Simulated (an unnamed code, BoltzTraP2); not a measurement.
**YSb (invented, zincblende type): deformation potentials from strained cells**

What does a small strain do to the gap and valleys of YSb (invented, zincblende type)? The cell was relaxed beforehand at this level; its volume lies 25.5 % under that of the starting entry.

Main program and level: unnamed code; DFT PBE, scalar-relativistic, plane waves, PAW.

## (1) The starting structure

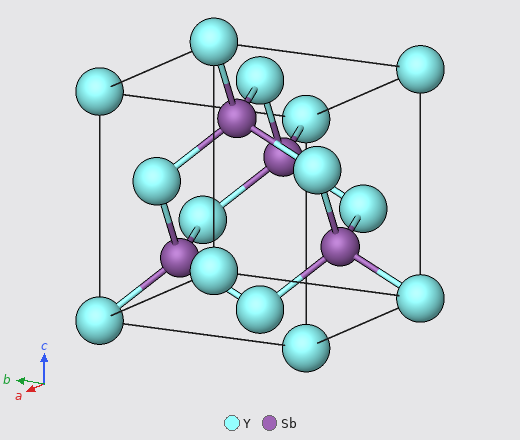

Start, viewed from a free direction; yttrium light teal, antimony purple. This picture shows the conventional cell, with its axes. Bonds to atoms that aren't drawn are left out. Some periodic images of atoms are drawn too.

As a file:

```cif
data_structure
_symmetry_space_group_name_H-M 'F-43m'
_symmetry_Int_Tables_number 216
_cell_length_a 6.9518
_cell_length_b 6.9518
_cell_length_c 6.9518
_cell_angle_alpha 90.000
_cell_angle_beta 90.000
_cell_angle_gamma 90.000
_cell_volume 335.96
loop_
_atom_site_label
_atom_site_type_symbol
_atom_site_symmetry_multiplicity
_atom_site_Wyckoff_symbol
_atom_site_fract_x
_atom_site_fract_y
_atom_site_fract_z
_atom_site_occupancy
Y1 Y 4 a 0.00000 0.00000 0.00000 1
Sb1 Sb 4 c 0.25000 0.25000 0.25000 1
```

## (2) Tight relaxation

The runs that follow take small differences, which need a base closer to rest than an ordinary relaxation gives.

Contents of input.yaml:

```yaml
crystal:
  lattice:
    - [0.0, 3.4758949548, 3.4758949548]
    - [3.4758949548, 0.0, 3.4758949548]
    - [3.4758949548, 3.4758949548, 0.0]
  atoms:
    - { symbol: "Y", position: [0.0, 0.0, 0.0] }
    - { symbol: Sb, position: [0.75, 0.75, 0.75] }
kpoints:
  mp_grid: { grid: [8, 8, 8] }
hamiltonian:
  xc: pbe
scf:
  occupations: { method: fixed }
output:
  forces: true
  stress: true
  eigenvalues: true
relax:
  adjacent_minimum: "off"
  f_tol: 0.001
  max_steps: 60
  cell: { stress_tol: 0.01 }
```

The run is started by

```console
dft run input.yaml --threads 2 --pin off --max-ram 5120MiB --backend cpu --events-out ev --progress --plain --runs-dir out
```

Numbers of over 12 decimals in the logs are rounded to 6 here.

The log of the run:

```text
Engine: dft, aarch64-unknown-linux-gnu
Pseudopotentials: kind: paw
Pseudopotential: Y, paw, valence charge 11, recommended cutoff 420 eV (normal), Y.paw
Pseudopotential: Sb, paw, valence charge 15, recommended cutoff 420 eV (normal), Sb.paw
Functional definition: PBE
  parameter kappa = 0.804
  parameter beta = 0.066725
  exchange = pbe_x(kappa = kappa, mu = beta*pi^2/3)
[...]
--- Relaxed structure (2 steps of the walk, 2 accepted, 1 SCFs on fresh bases) ---
  F+E_penalty+E_count = -10334.43591713 eV   max|allowed force component| = 7.864e-17 eV/Å   (the final SCF, on the basis selected at the relaxed cell)
  cell:  # Å, volume = 83.9560 Å³
    - [0, 3.475419, 3.475419]
    - [3.475419, 0, 3.475419]
    - [3.475419, 3.475419, 0]
  atoms:
    - { symbol: Y, position: [0, 0, 0] }
    - { symbol: Sb, position: [0.750000, 0.750000, 0.750000] }
[key lines of the parts left out:]
SCF converged after 6 iterations
Free energy (F): -10334.435917 eV
Fermi energy:    5.110718 eV
P = ⅓ Tr σ = 0.0045 GPa (0.045 kbar)
```

It took 6.2 s on 2 threads of Arm Neoverse V2, shared host; peak memory 0.39 GiB; 12 s of CPU time.

Little changed from the start: no atom moved by 0.005 Å and no cell edge by 0.1 %.

This step gave:

| Property | Result |
| --- | --- |
| free energy | -10334.4359 eV |
| pressure | 0.004515 GPa |
| energy per atom | -5167.2180 eV |
| volume per atom | 41.98 Å³ |
| VBM k | 0, -0.5, -0.5 |
| CBM k | 0, -0.5, -0.5 |
| gap on the ground-state mesh | 1.464 eV |
| direct gap on the ground-state mesh | 1.464 eV |

## (3) Curvature at the band edges

Central differences along 13 directions give the curvature at each extremum. Two step lengths are used, which the caption names.

Contents of input.yaml:

```yaml
crystal:
  lattice:
    - [0.0, 3.4754194175, 3.4754194175]
    - [3.4754194175, 0.0, 3.4754194175]
    - [3.4754194175, 3.4754194175, 0.0]
  atoms:
    - { symbol: "Y", position: [0.0, 0.0, 0.0] }
    - { symbol: Sb, position: [0.75, 0.75, 0.75] }
kpoints:
  mp_grid: { grid: [8, 8, 8] }
hamiltonian:
  xc: pbe
scf:
  occupations: { method: gaussian, width: 0.01 }
  n_extra_bands: 8
output:
  eigenvalues: true
  eigenstates:
    kpoints:
      - [0.0, -0.5, -0.5]
      - [0.0, -0.495574959, -0.495574959]
      - [0.004425041, -0.5, -0.495574959]
      - [0.004425041, -0.495574959, -0.5]
      - [0.003128977, -0.496871023, -0.493742046]
      - [-0.003128977, -0.496871023, -0.5]
      - [0.003128977, -0.493742046, -0.496871023]
      - [-0.003128977, -0.5, -0.496871023]
      [... 98 more points cut here ...]
checkpoint:
  read: start.run
  write: ck
  compress: false
  write_wavefunctions: false
  write_every: 100000
```

The log of the run:

```text
Warning: checkpoint.read: basis.xc_grid differs: saved 2, current 1 (points along each axis for each point of the dense box; where the key is left out runs that use forces, runs that use the stress, dielectric runs by a finite field, finite-displacement phonons, runs of phonons.displacement_patterns under a GGA or a meta-GGA, phonons by method: dfpt, dielectric runs by the response, runs on support functions, runs on [...]
[...]
--- Band table (eV; the first three rows and the last of 29) ---
  k-point 0: bands = [... 9 lower, -2.7856, 4.5963, 4.5963, 4.5963, 7.8615, 7.8615, 7.9143, 11.2440, ... 4 higher]
  k-point 1: bands = [... 9 lower, -2.7134, 4.3364, 4.6366, 4.6366, 7.8021, 7.8021, 8.3791, 10.5619, ... 4 higher]
  k-point 2: bands = [... 9 lower, -2.5319, 3.8812, 4.7249, 4.7249, 7.7628, 7.7628, 9.0623, 9.5196, ... 4 higher]
  k-point 28: bands = [... 9 lower, -2.0756, 3.9799, 4.0483, 5.0340, 6.6534, 7.7783, 8.2837, 8.8200, ... 4 higher]
[key lines of the parts left out:]
SCF converged after 3 iterations
Free energy (F): -10334.435919 eV
Fermi energy:    5.842737 eV
```

The job ended after 8.3 s (2 threads; peak memory 0.37 GiB).

This step gave:

* gap: 1.464 eV
* least direct gap at the extrema: 1.464 eV

Principal masses from central differences at 0.008 and 0.03 1/Å; none where several bands meet, where no mass tensor could be fitted or where the gap at the point is too small for a parabola. Band extrema:

```
      band  point  k1    k2    k3  valleys in the zone  degeneracy  E - E_VBM (eV)  direct gap there (eV)  m1 (m_e)  m2 (m_e)  m3 (m_e)  DOS mass of one valley (m_e)  conductivity mass (m_e)  non-parabolicity (1/eV)
conduction      X   0  -0.5  -0.5                    3           1           1.464                  1.464      2.18      3.65      3.65                          3.07                     2.98                        -
   valence      X   0  -0.5  -0.5                    3           2               0                  1.464         -         -         -                             -                        -                        -
```

The refined gap is 1.464 eV, within a few meV of the value on the ground-state mesh. Spin–orbit coupling is left out, and with these heavy atoms it can move the edges and change the masses.

## (4) Strained cell: uniform, +0.5 %

Uniform scaling of the cell gives the volume potentials and the stiffness against it.

The cell differs from the one that the last finished run ended in (a 4.915 → 4.940 Å, b 4.915 → 4.940 Å, c 4.915 → 4.940 Å).

Contents of input.yaml:

```yaml
crystal:
  lattice:
    - [0.0, 3.4927965146, 3.4927965146]
    - [3.4927965146, 0.0, 3.4927965146]
    - [3.4927965146, 3.4927965146, 0.0]
  atoms:
    - { symbol: "Y", position: [0.0, 0.0, 0.0] }
    - { symbol: Sb, position: [0.75, 0.75, 0.75] }
kpoints:
  mp_grid: { grid: [6, 6, 6] }
hamiltonian:
  xc: pbe
scf:
  occupations: { method: gaussian, width: 0.01 }
  n_extra_bands: 7
output:
  forces: true
  stress: true
  eigenvalues: true
  eigenstates:
    kpoints:
      - [0.0, 0.5, 0.5]
      - [0.5, 0.0, 0.5]
      - [0.5, 0.5, 0.0]
      - [0.0, 0.5, 0.5]
      - [0.5, 0.0, 0.5]
      - [0.5, 0.5, 0.0]
  write_potential: true
  volumetric_format: npy
```

The log of the run:

```text
[...]
Crystal: 2 atoms, lattice volume = 85.222 Å³
Basis set: ecut = 420 eV, 1687 PW (Γ), exchange–correlation on 72×72×72 points (8 copies of the dense FFT grid, shifted against one another)
Bands: 20, of which v1, the nominal top of the filled ones, is band 13 counted from 1 (12 counted from 0)
Symmetry: 24 space group operations
[...]
k-points: 16 of 216 (time reversal used)
[...]
k-point 0: bands = [... 9 lower, -2.8846, 4.4781, 4.4781, 4.4781, 7.7074, 7.7074, 7.7318, 11.0404, ... 3 higher]
  k-point 1: bands = [... 9 lower, -2.7642, 4.0679, 4.5438, 4.5438, 7.6239, 7.6239, 8.4765, 9.9623, ... 3 higher]
  k-point 2: bands = [... 9 lower, -2.5079, 3.5294, 4.6546, 4.6546, 7.6900, 7.6900, 8.3534, 9.4902, ... 3 higher]
  k-point 15: bands = [... 9 lower, -2.1969, 3.5135, 4.3615, 4.9170, 6.5090, 7.6150, 8.1277, 8.5952, ... 3 higher]
[key lines of the parts left out:]
SCF converged after 6 iterations
Free energy (F): -10334.433766 eV
Fermi energy:    5.713098 eV
P = ⅓ Tr σ = -0.5407 GPa (-5.407 kbar)
```

Wall time 1.9 s (2 threads); peak memory 0.35 GiB; 3.7 s of CPU time.

From the run's Fermi level; bands 1 to 13 are filled. Levels at the listed points:

```
 k1   k2   k3  band 11 (eV)  band 12 (eV)  band 13 (eV)  band 14 (eV)  band 15 (eV)  band 16 (eV)
  0  0.5  0.5        -2.528       -0.7391       -0.7391         0.739         1.879         2.572
0.5    0  0.5        -2.528       -0.7391       -0.7391         0.739         1.879         2.572
0.5  0.5    0        -2.528       -0.7391       -0.7391         0.739         1.879         2.572
  0  0.5  0.5        -2.528       -0.7391       -0.7391         0.739         1.879         2.572
0.5    0  0.5        -2.528       -0.7391       -0.7391         0.739         1.879         2.572
0.5  0.5    0        -2.528       -0.7391       -0.7391         0.739         1.879         2.572
```

The pressure is -0.54 GPa.

The run ends at a pressure of -0.54 GPa.

## (5) Strained cell: uniform, -0.5 %

The opposite sign, so that central differences cancel the even orders.

The cell differs from the one that the last finished run ended in (a 4.940 → 4.890 Å, b 4.940 → 4.890 Å, c 4.940 → 4.890 Å).

input.yaml, as its differences from that of step 4:

```diff
@@ -2,5 +2,5 @@
   lattice:
-    - [0.0, 3.4927965146, 3.4927965146]
-    - [3.4927965146, 0.0, 3.4927965146]
-    - [3.4927965146, 3.4927965146, 0.0]
+    - [0.0, 3.4580423205, 3.4580423205]
+    - [3.4580423205, 0.0, 3.4580423205]
+    - [3.4580423205, 3.4580423205, 0.0]
   atoms:
```

The log of the run:

```text
[...]
Crystal: 2 atoms, lattice volume = 82.703 Å³
Basis set: ecut = 420 eV, 1639 PW (Γ), exchange–correlation on 72×72×72 points (8 copies of the dense FFT grid, shifted against one another)
Bands: 20, of which v1, the nominal top of the filled ones, is band 13 counted from 1 (12 counted from 0)
Symmetry: 24 space group operations
[...]
k-points: 16 of 216 (time reversal used)
[...]
k-point 0: bands = [... 9 lower, -2.6847, 4.7169, 4.7169, 4.7169, 8.0183, 8.0183, 8.0999, 11.4495, ... 3 higher]
  k-point 1: bands = [... 9 lower, -2.5565, 4.3017, 4.7863, 4.7863, 7.9289, 7.9289, 8.8580, 10.3688, ... 3 higher]
  k-point 2: bands = [... 9 lower, -2.2834, 3.7558, 4.9028, 4.9028, 7.9981, 7.9981, 8.6972, 9.8845, ... 3 higher]
  k-point 15: bands = [... 9 lower, -1.9511, 3.7374, 4.6134, 5.1906, 6.7629, 7.9363, 8.4620, 8.9413, ... 3 higher]
[key lines of the parts left out:]
SCF converged after 6 iterations
Free energy (F): -10334.433624 eV
Fermi energy:    5.975031 eV
P = ⅓ Tr σ = 0.5848 GPa (5.848 kbar)
```

Wall time 1.9 s (2 threads); peak memory 0.35 GiB; 3.6 s of CPU time.

From the run's Fermi level; bands 1 to 13 are filled. Levels at the listed points:

```
 k1   k2   k3  band 11 (eV)  band 12 (eV)  band 13 (eV)  band 14 (eV)  band 15 (eV)  band 16 (eV)
  0  0.5  0.5        -2.579       -0.7245       -0.7245        0.7244         1.948         2.646
0.5    0  0.5        -2.579       -0.7245       -0.7245        0.7244         1.948         2.646
0.5  0.5    0        -2.579       -0.7245       -0.7245        0.7244         1.948         2.646
  0  0.5  0.5        -2.579       -0.7245       -0.7245        0.7244         1.948         2.646
0.5    0  0.5        -2.579       -0.7245       -0.7245        0.7244         1.948         2.646
0.5  0.5    0        -2.579       -0.7245       -0.7245        0.7244         1.948         2.646
```

The pressure is 0.58 GPa.

The run ends at a pressure of 0.58 GPa.

## (6) Strained cell: along z, +0.5 %

A stretch along z lowers the symmetry: it can split degenerate edges and shift valleys on the z axis against those on x and y.

The cell differs from the one that the last finished run ended in (a 4.890 → 4.927 Å, b 4.890 → 4.927 Å, c 4.890 → 4.915 Å).

input.yaml, as its differences from that of step 5:

```diff
@@ -2,5 +2,5 @@
   lattice:
-    - [0.0, 3.4580423205, 3.4580423205]
-    - [3.4580423205, 0.0, 3.4580423205]
-    - [3.4580423205, 3.4580423205, 0.0]
+    - [0.0, 3.4754194175, 3.4927965146]
+    - [3.4754194175, 0.0, 3.4927965146]
+    - [3.4754194175, 3.4754194175, 0.0]
   atoms:
```

The log of the run:

```text
[...]
Crystal: 2 atoms, lattice volume = 84.376 Å³
Basis set: ecut = 420 eV, 1639 PW (Γ), exchange–correlation on 72×72×72 points (8 copies of the dense FFT grid, shifted against one another)
Bands: 20, of which v1, the nominal top of the filled ones, is band 13 counted from 1 (12 counted from 0)
Symmetry: 8 space group operations
[...]
k-points: 30 of 216 (time reversal used)
[...]
k-point 0: bands = [... 9 lower, -2.8187, 4.5518, 4.5593, 4.5593, 7.7964, 7.8212, 7.8556, 11.1569, ... 3 higher]
  k-point 1: bands = [... 9 lower, -2.6958, 4.1449, 4.6199, 4.6276, 7.7157, 7.7333, 8.6026, 10.0960, ... 3 higher]
  k-point 2: bands = [... 9 lower, -2.4340, 3.6039, 4.7293, 4.7435, 7.7888, 7.7946, 8.4667, 9.6200, ... 3 higher]
  k-point 29: bands = [... 9 lower, -2.1169, 3.2462, 5.0762, 5.0762, 6.5270, 7.6995, 8.3972, 8.5577, ... 3 higher]
[key lines of the parts left out:]
SCF converged after 6 iterations
Free energy (F): -10334.435657 eV
Fermi energy:    5.801617 eV
P = ⅓ Tr σ = -0.1817 GPa (-1.817 kbar)
```

The job ended after 3.1 s (2 threads; peak memory 0.39 GiB).

From the run's Fermi level; bands 1 to 13 are filled. Levels at the listed points:

```
 k1   k2   k3  band 11 (eV)  band 12 (eV)  band 13 (eV)  band 14 (eV)  band 15 (eV)  band 16 (eV)
  0  0.5  0.5        -2.543        -0.746       -0.7387        0.7355           1.9         2.595
0.5    0  0.5        -2.543        -0.746       -0.7387        0.7355           1.9         2.595
0.5  0.5    0        -2.555       -0.7254       -0.7254        0.7254         1.898         2.596
  0  0.5  0.5        -2.543        -0.746       -0.7387        0.7355           1.9         2.595
0.5    0  0.5        -2.543        -0.746       -0.7387        0.7355           1.9         2.595
0.5  0.5    0        -2.555       -0.7254       -0.7254        0.7254         1.898         2.596
```

At this level the gap is 1.45 eV on the k-mesh of the self-consistent run, which can miss the band edges.

## (7) Strained cell: along z, -0.5 %

The opposite sign, so that central differences cancel the even orders.

The cell differs from the one that the last finished run ended in (a 4.927 → 4.903 Å, b 4.927 → 4.903 Å, γ 59.8 → 60.2°).

input.yaml, as its differences from that of step 6:

```diff
@@ -2,4 +2,4 @@
   lattice:
-    - [0.0, 3.4754194175, 3.4927965146]
-    - [3.4754194175, 0.0, 3.4927965146]
+    - [0.0, 3.4754194175, 3.4580423205]
+    - [3.4754194175, 0.0, 3.4580423205]
     - [3.4754194175, 3.4754194175, 0.0]
```

The log of the run:

```text
[...]
Crystal: 2 atoms, lattice volume = 83.536 Å³
Basis set: ecut = 420 eV, 1639 PW (Γ), exchange–correlation on 72×72×72 points (8 copies of the dense FFT grid, shifted against one another)
Bands: 20, of which v1, the nominal top of the filled ones, is band 13 counted from 1 (12 counted from 0)
Symmetry: 8 space group operations
[...]
k-points: 30 of 216 (time reversal used)
[...]
k-point 0: bands = [... 9 lower, -2.7520, 4.6340, 4.6340, 4.6414, 7.9022, 7.9225, 7.9785, 11.3028, ... 3 higher]
  k-point 1: bands = [... 9 lower, -2.6265, 4.2228, 4.7007, 4.7085, 7.8173, 7.8350, 8.7298, 10.2315, ... 3 higher]
  k-point 2: bands = [... 9 lower, -2.3591, 3.6793, 4.8120, 4.8262, 7.8915, 7.8973, 8.5813, 9.7514, ... 3 higher]
  k-point 29: bands = [... 9 lower, -2.0316, 3.3333, 5.1458, 5.1458, 6.6230, 7.8131, 8.5075, 8.6735, ... 3 higher]
[key lines of the parts left out:]
SCF converged after 6 iterations
Free energy (F): -10334.435629 eV
Fermi energy:    5.889595 eV
P = ⅓ Tr σ = 0.1933 GPa (1.933 kbar)
```

Run time: 3 s. Hardware: 2 threads; peak memory 0.38 GiB.

From the run's Fermi level; bands 1 to 13 are filled. Levels at the listed points:

```
 k1   k2   k3  band 11 (eV)  band 12 (eV)  band 13 (eV)  band 14 (eV)  band 15 (eV)  band 16 (eV)
  0  0.5  0.5        -2.569       -0.7305       -0.7232        0.7232         1.921         2.619
0.5    0  0.5        -2.569       -0.7305       -0.7232        0.7232         1.921         2.619
0.5  0.5    0        -2.556       -0.7438       -0.7438        0.7334         1.923         2.618
  0  0.5  0.5        -2.569       -0.7305       -0.7232        0.7232         1.921         2.619
0.5    0  0.5        -2.569       -0.7305       -0.7232        0.7232         1.921         2.619
0.5  0.5    0        -2.556       -0.7438       -0.7438        0.7334         1.923         2.618
```

The run ends at a pressure of 0.19 GPa.

## (8) Strained cell: shear along [111], +0.5 %

A shear along [111] gives the trigonal potential and C44. The ions follow it, since the sublattices can shift against each other.

The cell differs from the one that the last finished run ended in (a 4.903 → 4.940 Å, b 4.903 → 4.940 Å, c 4.915 → 4.940 Å, α 59.9 → 59.3°, β 59.9 → 59.3°, γ 60.2 → 59.3°).

input.yaml, the sections that differ from step 7:

```yaml
crystal:
  lattice:
    - [0.0347541942, 3.4927965146, 3.4927965146]
    - [3.4927965146, 0.0347541942, 3.4927965146]
    - [3.4927965146, 3.4927965146, 0.0347541942]
  atoms:
    - { symbol: "Y", position: [0.0, 0.0, 0.0] }
    - { symbol: Sb, position: [0.75, 0.75, 0.75] }
relax:
  adjacent_minimum: "off"
  f_tol: 0.002
  max_steps: 30
# kpoints, hamiltonian, scf, output: as in step 7
```

The log of the run:

```text
[...]
k-point 31: bands = [... 9 lower, -2.2626, 3.4119, 4.8574, 4.8574, 7.8753, 8.0859, 8.0859, 9.4494, ... 3 higher]
--- Relaxed structure (4 steps of the walk, 4 accepted, 0 SCFs on fresh bases) ---
  F+E_penalty+E_count = -10334.43542612 eV   max|allowed force component| = 4.932e-4 eV/Å
  atoms:
    - { symbol: Y, position: [-0.00109021, -0.00109021, -0.00109021] }
    - { symbol: Sb, position: [0.751090, 0.751090, 0.751090] }
[key lines of the parts left out:]
SCF converged after 4 iterations
Free energy (F): -10334.435426 eV
Fermi energy:    5.857643 eV
P = ⅓ Tr σ = -0.0022 GPa (-0.022 kbar)
```

The job ended after 9.7 s (2 threads; peak memory 0.4 GiB).

From the run's Fermi level; bands 1 to 13 are filled. Levels at the listed points:

```
 k1   k2   k3  band 11 (eV)  band 12 (eV)  band 13 (eV)  band 14 (eV)  band 15 (eV)  band 16 (eV)
  0  0.5  0.5        -2.567       -0.7745       -0.7182        0.7182         1.899         2.595
0.5    0  0.5        -2.567       -0.7745       -0.7182        0.7182         1.899         2.595
0.5  0.5    0        -2.567       -0.7745       -0.7182        0.7182         1.899         2.595
  0  0.5  0.5        -2.567       -0.7745       -0.7182        0.7182         1.899         2.595
0.5    0  0.5        -2.567       -0.7745       -0.7182        0.7182         1.899         2.595
0.5  0.5    0        -2.567       -0.7745       -0.7182        0.7182         1.899         2.595
```

The relaxation ends 0.9 meV an atom lower, with a largest force component of 4.9e-4 eV/Å.

(Continued in part 2 of 2.)

[Launcher and loader lines and one remark on files are left out of these logs.]

[Logs are printed without paths, hosts, clocks, repeated set-up lines and the standing remarks that a program may print on its own settings, such as how far it seeks lower states.]

[Hosts, paths, dates, database ids (printed as entryN), source tags and the programs' standing remarks are cut or masked in the printed files.]
